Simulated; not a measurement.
# Simulated scanning tunnelling microscopy of Al(111)-c(4x2)-Si, fcc site

Constant-current images of Al(111)-c(4x2)-Si, fcc site, simulated with PBE-D3(BJ), 10 × 12 k-points in the plane, at a sample bias of −1 V and +1 V. Heights count from the topmost atom.

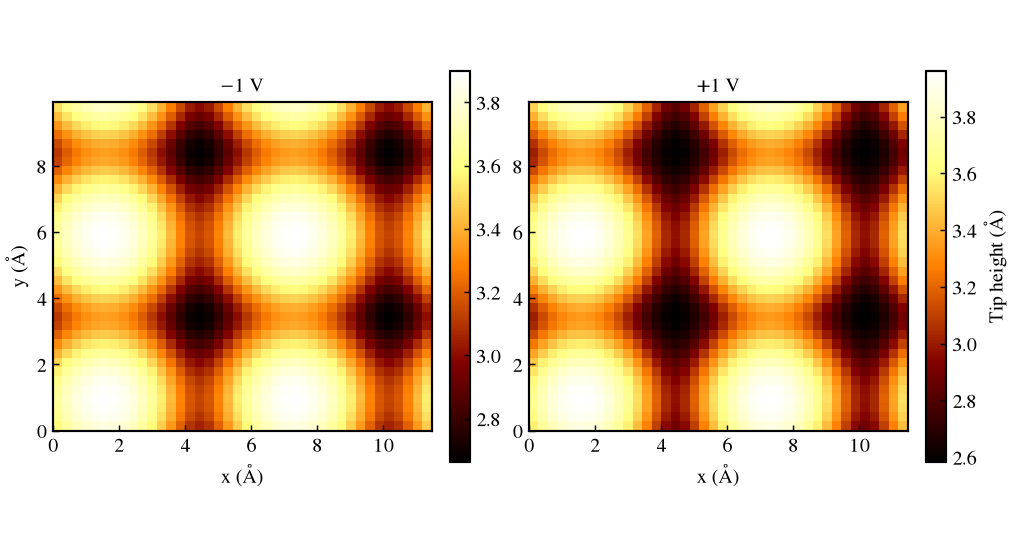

At −1 V, where electrons tunnel out of filled states of the sample, the tip stands highest over a Si atom of the outermost layer, and its height varies by 1.24 Å. At +1 V, where electrons tunnel into empty states of the sample, the tip stands highest over a Si atom of the outermost layer, and its height varies by 1.38 Å. Both polarities show the maximum at the same kind of site. The images rest on the density of states at the tip's centre (Tersoff–Hamann), without a real tip's shape or forces.

The run (SCF and DOS, PBE-D3(BJ), Al16Si, 17 atoms, k-mesh 10×12×1, cutoff 420 eV) took 48 s on 2 threads of AMD EPYC 9R45 (Zen 5), shared host.
